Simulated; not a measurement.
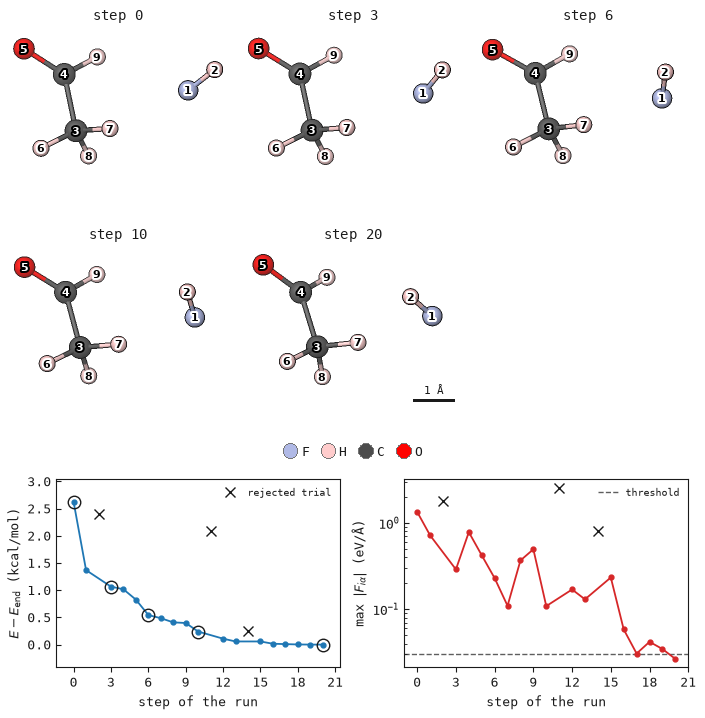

Frames of a relaxation of C2H5FO (coarse preliminary run), marked on the history of the run. The picture is a ball-and-stick view, seen at a tilt.

All numbers below come from an electronic-structure code, RKS PBE-D4/def2-SVP.

Input file:
```yaml
crystal:
  periodic: [false, false, false]
  atoms:
    - {symbol: F, position_ang: [-0.339300, -0.291000, -2.606100]}
    - {symbol: H, position_ang: [-0.188100, -0.036400, -3.490900]}
    - {symbol: C, position_ang: [-0.254200, -0.507000, 0.823400]}
    - {symbol: C, position_ang: [0.526800, 0.756400, 0.961900]}
    - {symbol: O, position_ang: [1.624400, 0.858800, 1.433300]}
    - {symbol: H, position_ang: [0.246700, -1.334000, 1.319000]}
    - {symbol: H, position_ang: [-0.353600, -0.722800, -0.239200]}
    - {symbol: H, position_ang: [-1.254600, -0.370200, 1.226000]}
    - {symbol: H, position_ang: [-0.008100, 1.646400, 0.572600]}
basis:
  gaussian: {orbitals: def2-SVP}
hamiltonian: {xc: pbe, dispersion: d4}
relax: {f_tol: 0.03, max_steps: 250}
```

Run as
```bash
dft run in.yaml --threads 4 --pin off --events-out ev --progress --plain --max-ram 9574MiB
```

Q: Describe the path.

A: The energy falls by 2.62 kcal/mol in 17 accepted moves (20 points after the start). Largest force component: 1.3 eV/Å at the start, 0.027 eV/Å at the end. The line search rejected the trial steps at points 2, 11, 14 of the run. H2 moves most after the best rigid fit: 0.98 Å. Largest moves by element: H 0.98 Å, F 0.33 Å, O 0.21 Å, C 0.18 Å. Near-neighbour distances that change, for instance: C4–H9 1.109 → 1.136 Å, C3–H6 1.086 → 1.107 Å, C4–O5 1.199 → 1.215 Å, C3–C4 1.492 → 1.505 Å. The run took 9 s on 4 threads of Intel Xeon 6975P-C (shared host). From step 0 to 3: H2 moves most (0.18 Å), energy −1.56 kcal/mol. From step 3 to 6: H2 moves most (0.30 Å), energy −0.52 kcal/mol. From step 6 to 10: H2 moves most (0.21 Å), energy −0.30 kcal/mol. From step 10 to 20: H2 moves most (0.31 Å), energy −0.24 kcal/mol.

Limits of the set-up: the start holds two separate molecules, 2.4 Å apart at their closest, whose relative position is a soft coordinate.
